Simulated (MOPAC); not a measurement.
**C4H10O3S (diethyl sulfite): PM6-D3H4**

Aim: the vertical ionisation energy of C4H10O3S (diethyl sulfite) at PM6-D3H4, from 2 runs. 

The calculation is run with MOPAC 23.2.5.

7 further runs of the same task are left out: 1 that didn't finish, 6 set aside as unsound or not needed.

## (1) The molecule

C4H10O3S: 18 atoms, total charge 0, spin state singlet. SMILES: `CCOS(=O)OCC`. Geometry: optimised at PM6-D3H4. This is one conformer, not always the lowest.

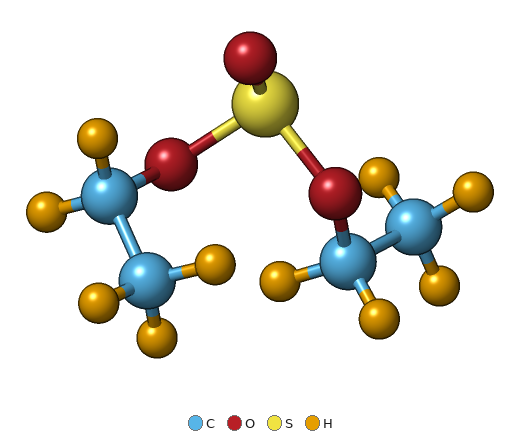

Viewed from a chosen angle; carbon blue, oxygen red, sulfur yellow, hydrogen amber.

## (2) Vibrational wavenumbers at PM6-D3H4

File mol.mop:

```
FORCE THERMO PM6-D3H4 AUX(PRECISION=6) THREADS=1
C4H10O3S charge 0

C      1.748581 1     0.225416 1    -1.369993 1
C      1.921187 1     1.135275 1    -0.162650 1
O      0.935619 1     0.853134 1     0.848514 1
S     -0.634881 1     1.419921 1     0.691169 1
O     -0.629293 1     2.595552 1    -0.164924 1
O     -1.231147 1     0.193594 1    -0.336115 1
C     -1.110880 1    -1.145795 1     0.159237 1
C     -2.161560 1    -1.426973 1     1.228888 1
H      0.731128 1     0.364069 1    -1.814206 1
H      1.860199 1    -0.840326 1    -1.073168 1
H      2.511344 1     0.473272 1    -2.141017 1
H      1.836557 1     2.210758 1    -0.446284 1
H      2.866996 1     0.921402 1     0.389051 1
H     -1.307117 1    -1.736938 1    -0.769035 1
H     -0.076265 1    -1.312510 1     0.539527 1
H     -3.144037 1    -1.013118 1     0.899621 1
H     -2.265932 1    -2.525559 1     1.375737 1
H     -1.883169 1    -0.962214 1     2.199234 1
```

Run with:

```console
$ mopac mol.mop
```

mol.out:

```text
MOPAC v23.2.5
PM6-D3H4 CALCULATION RESULTS
[...]
           Empirical Formula: C4 H10 O3 S  =    18 atoms
      MOLECULAR POINT GROUP   :   C1
[...]
 DIPOLE           X         Y         Z       TOTAL
 POINT-CHG.     0.785     2.229     3.178     3.960
 HYBRID        -0.767    -0.461    -0.102     0.900
 SUM            0.018     1.768     3.076     3.548
          GRADIENT NORM =   0.01017
[...]
          ZERO POINT ENERGY      83.515 KCAL/MOL
[...]
 FREQUENCY            37.31         C  7 -- C  8         +14.8% (999.0%)      0.0%
[...]
 FREQUENCY            57.61         C  1 -- C  2         +13.1% (832.0%)      0.0%
[...]
 FREQUENCY          2744.35         C  7 -- H 14         +53.7% ( 71.5%)     98.3%
[...]
 FREQUENCY          2745.13         C  2 -- H 13         +54.7% ( 72.0%)     98.4%
[...]
 FREQUENCY          2850.07         C  1 -- H 10         +37.1% ( 57.2%)     98.0%
[...]
 FREQUENCY          2854.16         C  8 -- H 18         +34.6% ( 55.3%)     97.9%
[...]
   TEMP. (K)   PARTITION FUNCTION   H.O.F.    ENTHALPY  HEAT CAPACITY ENTROPY
                                   KCAL/MOL   CAL/MOLE    CAL/K/MOL  CAL/K/MOL
 298.00  VIB.     0.9389D+04                  5144.2323    30.4948    35.4401
         ROT.     0.4789D+06                   888.2803     2.9808    28.9718
         INT.     0.4496D+10                  6032.5126    33.4757    64.4119
         TRA.     0.1570D+28                  1480.4672     4.9680    40.6798
         TOT.                     -125.629    7512.9798    38.4437   105.0917
 200.00  VIB.     0.4704D+03                  2563.9808    22.3512    25.0483
         ROT.     0.2633D+06                   596.1613     2.9808    27.7831
[...]
           FORCE CONSTANT IN CARTESIAN COORDINATES (Millidynes/A)
    ATOM   CHEMICAL       X               Y               Z
   NUMBER   SYMBOL  FORCE CONSTANT  FORCE CONSTANT  FORCE CONSTANT
      1       C        7.111007        6.409136        6.243690
      2       C        7.070195        6.246124        6.644367
      3       O        1.532710        5.381025        2.921127
      4       S        3.728105        5.236232        6.390758
      5       O        0.397961        3.015679        5.011518
      6       O        3.548514        2.316665        4.263193
      7       C        6.593286        6.883737        6.576302
      8       C        6.438179        6.931675        6.347305
      9       H        1.167030        1.405800        2.908732
     10       H        1.165469        1.399763        2.977922
[...]
 * JOB ENDED NORMALLY *
[...]
```

It took 0.67 s on 1 thread of Intel Xeon Platinum 8375C at 2.90GHz (Ice Lake), shared host.

## (3) The doublet cation: a single-point energy at PM6-D3H4

File job.mop:

```
PM6-D3H4 DISP 1SCF DOUBLET CHARGE=1 UHF AUX(PRECISION=9) THREADS=1
energy of C4H10O3S

C 1.748581 1 0.225416 1 -1.369993 1
C 1.921187 1 1.135275 1 -0.162650 1
O 0.935619 1 0.853134 1 0.848514 1
S -0.634881 1 1.419921 1 0.691169 1
O -0.629293 1 2.595552 1 -0.164924 1
O -1.231147 1 0.193594 1 -0.336115 1
C -1.110880 1 -1.145795 1 0.159237 1
C -2.161560 1 -1.426973 1 1.228888 1
H 0.731128 1 0.364069 1 -1.814206 1
H 1.860199 1 -0.840326 1 -1.073168 1
H 2.511344 1 0.473272 1 -2.141017 1
H 1.836557 1 2.210758 1 -0.446284 1
H 2.866996 1 0.921402 1 0.389051 1
H -1.307117 1 -1.736938 1 -0.769035 1
H -0.076265 1 -1.312510 1 0.539527 1
H -3.144037 1 -1.013118 1 0.899621 1
H -2.265932 1 -2.525559 1 1.375737 1
H -1.883169 1 -0.962214 1 2.199234 1
```

Run with:

```console
$ mopac job.mop
```

job.out, shortened:

```text
MOPAC v23.2.5
PM6-D3H4 CALCULATION RESULTS
[...]
           Empirical Formula: C4 H10 O3 S  =    18 atoms
      MOLECULAR POINT GROUP   :   C1
[...]
     SCF FIELD WAS ACHIEVED
[...]
                              SUM =         78.20252 KCAL/MOL = FINAL HEAT OF FORMATION
          TOTAL ENERGY            =      -1666.32332 EV
          ELECTRONIC ENERGY       =      -7351.03512 EV
          CORE-CORE REPULSION     =       5684.71180 EV
          COSMO AREA              =        162.05 SQUARE ANGSTROMS
          COSMO VOLUME            =        162.10 CUBIC ANGSTROMS
          IONIZATION POTENTIAL    =         15.743910 EV
          ALPHA SOMO LUMO (EV)    =        -15.744 -5.552
          BETA  SOMO LUMO (EV)    =        -15.824 -8.470
          NO. OF ALPHA ELECTRONS  =         25
          NO. OF BETA  ELECTRONS  =         24
          MOLECULAR WEIGHT        =        138.1812         POINT GROUP:  C1
[...]
                             CARTESIAN COORDINATES
   1    C        1.748581000     0.225416000    -1.369993000
[...]
              NET ATOMIC CHARGES AND DIPOLE CONTRIBUTIONS
  ATOM NO.   TYPE          CHARGE      No. of ELECS.   s-Pop       p-Pop       d-Pop
    1          C          -0.531055        4.5311     1.10228     3.42877
    2          C           0.029475        3.9705     1.11987     2.85065
    3          O          -0.574188        6.5742     1.86544     4.70875
    4          S           1.775811        4.2242     1.62561     2.21873     0.37984
    5          O          -0.497792        6.4978     1.88993     4.60786
    6          O          -0.464804        6.4648     1.88361     4.58119
    7          C          -0.029909        4.0299     1.11783     2.91208
    8          C          -0.526360        4.5264     1.10259     3.42377
    9          H           0.176879        0.8231     0.82312
   10          H           0.181976        0.8180     0.81802
   11          H           0.205400        0.7946     0.79460
   12          H           0.151658        0.8483     0.84834
[...]
 DIPOLE           X         Y         Z       TOTAL
 POINT-CHG.    -0.586    -0.840     3.155     3.317
 HYBRID        -0.139    -0.046     0.088     0.171
 SUM           -0.725    -0.886     3.242     3.439
[...]
                    (S**2)  =    0.775558
[...]
 * JOB ENDED NORMALLY *
[...]
```

It took 0.06 s on 1 thread of Intel Xeon Platinum 8375C at 2.90GHz (Ice Lake), shared host.

## (4) Results

At PM6-D3H4:

| quantity | value |
| --- | --- |
| run 2, PM6-D3H4: heat of formation | -125.6 kcal/mol |
| run 2, PM6-D3H4: lowest harmonic wavenumber | 37 cm⁻¹ |
| run 2, PM6-D3H4: highest harmonic wavenumber | 2854 cm⁻¹ |
| run 2, PM6-D3H4: zero-point energy | 349.4 kJ/mol |
| doublet cation: total energy | -61.23625 Eh |
| doublet cation: HOMO energy (over α and β) | -15.74 eV |
| doublet cation: LUMO energy (over α and β) | -8.47 eV |
| doublet cation: dispersion energy | -10.56 kJ/mol |
| doublet cation: heat of formation | 78.2 kcal/mol |
| doublet cation: ⟨S²⟩ | 0.776 |
| vertical ionisation energy (to the doublet cation) | 8.839 eV |

**Reading.** The vertical ionisation energy comes to 8.84 eV (204 kcal/mol). All 48 modes (run 2, PM6-D3H4) are real, so the shape is a minimum at this level.
